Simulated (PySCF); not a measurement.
## Two runs on GeCl₄

System: GeCl₄.
Method of run A: TDDFT PBE0/6-31G*, vertical, gas phase, core orbitals frozen in the response (PySCF 2.14.0).

The geometry comes from this level: PBE0-D3(BJ)/def2-SVP. Text and figures count atoms from 1; the logs count them from 0 in places.

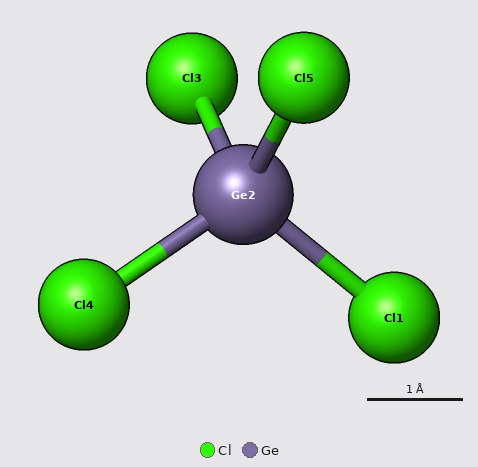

**Figure 1.** The structure as given in the input (ball-and-stick view, seen at a tilt; atoms are numbered from 1 in the order of the input). Sticks mark near contacts. Bond lengths as drawn: Cl–Ge 2.12 Å.

## Input, run A
```
{"job": {"kind": "uv", "xc": "PBE0", "basis": "6-31G*"}, "charge": 0, "multiplicity": 1}
Cl    -0.938388    -1.600596    -1.031088
Ge     0.004037     0.002765    -0.006749
Cl     2.095995    -0.348593     0.111281
Cl    -0.343647     1.812040    -1.062057
Cl    -0.800758     0.140095     1.954253
```

The first line tells a small driver script what to run in PySCF; the rest is the geometry in Å.

Hardware: 1 CPU thread, shared host.

## Output (run A)
```
coarse grid: 32680 points
cycle   1  E = -3916.6452901333  dE =  1.895e-02  |g| = 6.769e-01  |ddm| = 2.725e+00
cycle   2  E = -3916.5328779019  dE =  1.124e-01  |g| = 1.023e+00  |ddm| = 1.954e+00
cycle   3  E = -3916.7476154457  dE = -2.147e-01  |g| = 3.462e-02  |ddm| = 1.158e+00
cycle   4  E = -3916.7478761985  dE = -2.608e-04  |g| = 1.290e-02  |ddm| = 5.377e-02
cycle   5  E = -3916.7479231267  dE = -4.693e-05  |g| = 2.235e-03  |ddm| = 1.915e-02
cycle   6  E = -3916.7479246219  dE = -1.495e-06  |g| = 4.267e-04  |ddm| = 3.301e-03
final grid: 60024 points
cycle   7  E = -3916.7478304118  dE = -2.552e-08  |g| = 3.830e-04  |ddm| = 8.565e-04
cycle   8  E = -3916.7478304174  dE = -5.612e-09  |g| = 3.399e-04  |ddm| = 4.672e-04
cycle   9  E = -3916.7478304284  dE = -1.092e-08  |g| = 1.538e-05  |ddm| = 1.777e-04
cycle  10  E = -3916.7478304284  dE = -5.093e-11  |g| = 2.559e-06  |ddm| = 2.201e-05
converged SCF energy = -3916.7478304284

Static polarisability (au): isotropic 63.258, principal 62.942 63.331 63.502

Singlet excitations
state   eV       nm        f      main configurations
  1   5.7737    214.7   0.00000   H->L 0.99
  2   5.7779    214.6   0.00000   H-1->L 0.98
  3   5.7803    214.5   0.00000   H-2->L 0.97
  4   6.4796    191.3   0.06681   H-3->L 0.94
  5   6.4861    191.2   0.06749   H-4->L 0.89
  6   6.4876    191.1   0.06772   H-5->L 0.90
  7   6.5404    189.6   0.00009   H-6->L 0.98
  8   6.5538    189.2   0.00010   H-7->L 0.98
  9   8.5042    145.8   0.00000   H->L+1 0.51, H-1->L+1 0.11, H-2->L+2 0.10
 10   8.5173    145.6   0.00003   H-1->L+1 0.43, H-10->L 0.19, H-9->L 0.14

Triplet excitations (Tamm-Dancoff, eV): 5.3713 5.3754 5.3777 5.8324
```

For run B the input was changed thus:
```diff
-"basis": "6-31G*"
+"basis": "def2-SVP"
```

Predict how the results change.

The total energy of run B is 296.9 kcal/mol higher, which measures the change of settings and not a stability. The HOMO goes from −9.69 to −9.53 eV. The LUMO goes from −2.50 to −2.15 eV. The lowest excitation goes from 5.77 to 5.95 eV. The strongest computed line goes from 6.49 to 6.66 eV (the strongest in each run, whichever transition that is). The number of SCF iterations is the same.

## Output (run B)
```
coarse grid: 32680 points
cycle   1  E = -3916.1739293751  dE = -7.361e-02  |g| = 6.741e-01  |ddm| = 2.651e+00
cycle   2  E = -3916.0468288400  dE =  1.271e-01  |g| = 1.041e+00  |ddm| = 1.812e+00
cycle   3  E = -3916.2745072128  dE = -2.277e-01  |g| = 3.561e-02  |ddm| = 1.098e+00
cycle   4  E = -3916.2747455245  dE = -2.383e-04  |g| = 1.464e-02  |ddm| = 4.419e-02
cycle   5  E = -3916.2748037514  dE = -5.823e-05  |g| = 2.469e-03  |ddm| = 1.804e-02
cycle   6  E = -3916.2748053535  dE = -1.602e-06  |g| = 3.441e-04  |ddm| = 2.897e-03
final grid: 60024 points
cycle   7  E = -3916.2747321053  dE = -1.892e-08  |g| = 3.885e-04  |ddm| = 8.267e-04
cycle   8  E = -3916.2747320877  dE =  1.762e-08  |g| = 5.004e-04  |ddm| = 7.198e-04
cycle   9  E = -3916.2747321266  dE = -3.891e-08  |g| = 3.854e-05  |ddm| = 4.466e-04
cycle  10  E = -3916.2747321270  dE = -3.756e-10  |g| = 5.008e-06  |ddm| = 5.337e-05
converged SCF energy = -3916.2747321270

Static polarisability (au): isotropic 58.686, principal 58.394 58.753 58.911

Singlet excitations
state   eV       nm        f      main configurations
  1   5.9474    208.5   0.00000   H->L 0.99
  2   5.9519    208.3   0.00000   H-1->L 0.98
  3   5.9544    208.2   0.00000   H-2->L 0.98
  4   6.6491    186.5   0.05403   H-3->L 0.93
  5   6.6558    186.3   0.05446   H-4->L 0.88
  6   6.6575    186.2   0.05483   H-5->L 0.89
  7   6.6878    185.4   0.00021   H-6->L 0.98
  8   6.7012    185.0   0.00019   H-7->L 0.98
  9   8.6556    143.2   0.00000   H->L+1 0.47, H-1->L+1 0.12, H-2->L+2 0.10
 10   8.6833    142.8   0.00015   H-1->L+1 0.48, H-9->L 0.20, H-10->L 0.13

Triplet excitations (Tamm-Dancoff, eV): 5.5388 5.5431 5.5455 5.9836
```

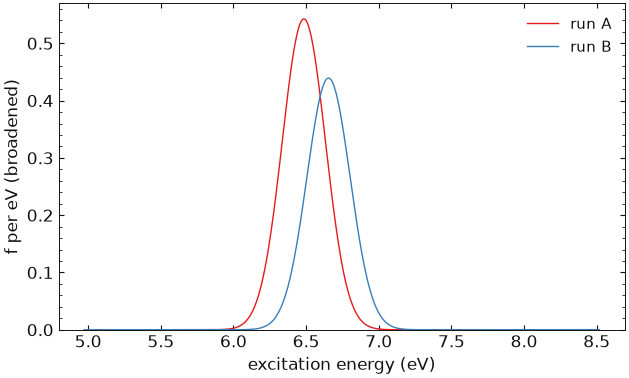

**Figure 2.** Absorption of the two runs from their computed states, each broadened by a Gaussian of 0.35 eV full width; the range ends where the shorter list of states ends.

## The two runs side by side

```tsv
quantity	run A	run B
outcome	converged	converged
total energy (hartree)	−3916.747830	−3916.274732
HOMO (eV)	−9.69	−9.53
LUMO (eV)	−2.50	−2.15
dipole moment (D)	0.01	0.01
lowest excitation (eV)	5.77	5.95
SCF iterations	10	10
strongest computed line (eV)	6.49	6.66
basis functions	104	104
wall time (shared host)	9.8 s	9.6 s
```

For both runs: Spin–orbit coupling is left out, which matters for the heavy atoms.
